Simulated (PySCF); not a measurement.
P4: NMR shielding calculation

P4 (phosphorus tetramer), computed with GIAO WP04/pcSseg-2 NMR shielding, non-relativistic, gas phase (PySCF 2.14.0).

The geometry comes from this level: PBE0-D3(BJ)/def2-SVP.

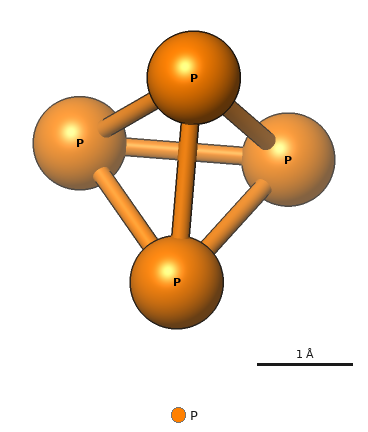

*The input geometry (ball-and-stick view, seen at a tilt).*

Bond lengths as drawn: P–P 2.20 Å.

**The input**
```
{"job": {"kind": "nmr", "xc": "WP04", "basis": "pcSseg-2", "pop": false}, "charge": 0, "multiplicity": 1}
P      1.235819    -0.202008    -0.532006
P     -0.450430     1.204570    -0.381749
P     -0.827299    -0.963205    -0.455703
P      0.079911    -0.064727     1.336447
```

The first line tells a small driver script what to run in PySCF; the rest is the geometry in Å.

Machine: 1 CPU thread, shared host.

Launched with:
```bash
OMP_NUM_THREADS=1 python <driver script> task.json out
```

**Log**
```
coarse grid: 6496 points
cycle   1  E = -1379.3945515327  dE =  6.094e-01  |g| = 3.267e-01  |ddm| = 2.105e+00
cycle   2  E = -1379.3760534360  dE =  1.850e-02  |g| = 4.091e-01  |ddm| = 7.153e-01
cycle   3  E = -1379.4176859041  dE = -4.163e-02  |g| = 4.240e-02  |ddm| = 3.696e-01
cycle   4  E = -1379.4179812771  dE = -2.954e-04  |g| = 4.905e-03  |ddm| = 3.262e-02
cycle   5  E = -1379.4179862193  dE = -4.942e-06  |g| = 1.435e-03  |ddm| = 4.074e-03
final grid: 47704 points
cycle   6  E = -1379.4303597002  dE = -1.452e-05  |g| = 4.068e-03  |ddm| = 1.127e-02
cycle   7  E = -1379.4303369767  dE =  2.272e-05  |g| = 9.099e-03  |ddm| = 1.248e-02
cycle   8  E = -1379.4303642172  dE = -2.724e-05  |g| = 7.108e-04  |ddm| = 9.329e-03
cycle   9  E = -1379.4303643277  dE = -1.105e-07  |g| = 2.868e-04  |ddm| = 7.838e-04
cycle  10  E = -1379.4303643492  dE = -2.146e-08  |g| = 2.046e-05  |ddm| = 2.505e-04
cycle  11  E = -1379.4303643492  dE = -5.366e-11  |g| = 3.772e-06  |ddm| = 1.447e-05
```

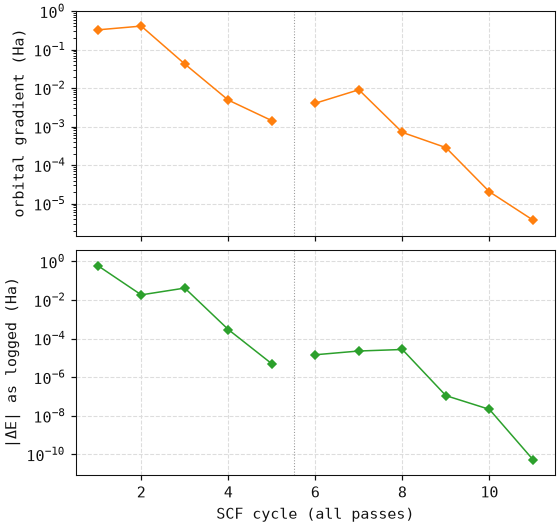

*Convergence of the self-consistent field: orbital gradient and size of the energy change against the SCF cycle. The dotted line marks the change from a coarse to the final integration grid.*

The first 5 cycles use a coarse grid, the final grid takes over at cycle 6, and the field converges after 11 cycles in all.

```
converged SCF energy = -1379.4303643492

GIAO shielding tensors (ppm)
atom      isotropic    diamagn.    paramagn.     s11        s22        s33       span
  0 P      804.648     970.045    -165.397    498.226    957.378    958.340    460.114
  1 P      805.021     970.054    -165.033    498.267    957.891    958.905    460.638
  2 P      804.466     970.053    -165.588    498.206    957.343    957.847    459.641
  3 P      804.699     970.057    -165.359    498.232    957.420    958.443    460.211
```

**Key numbers**

```csv
quantity,value
outcome,converged
total energy,−1379.430364 hartree
HOMO,−8.58 eV
LUMO,−2.74 eV
dipole moment,0.00 D
"isotropic shielding, P",804.5 to 805.0 ppm
wall time,8.6 s
peak memory,0.96 GiB
```

Hardware used: one thread of Arm Neoverse V1. The machine was shared with other jobs.
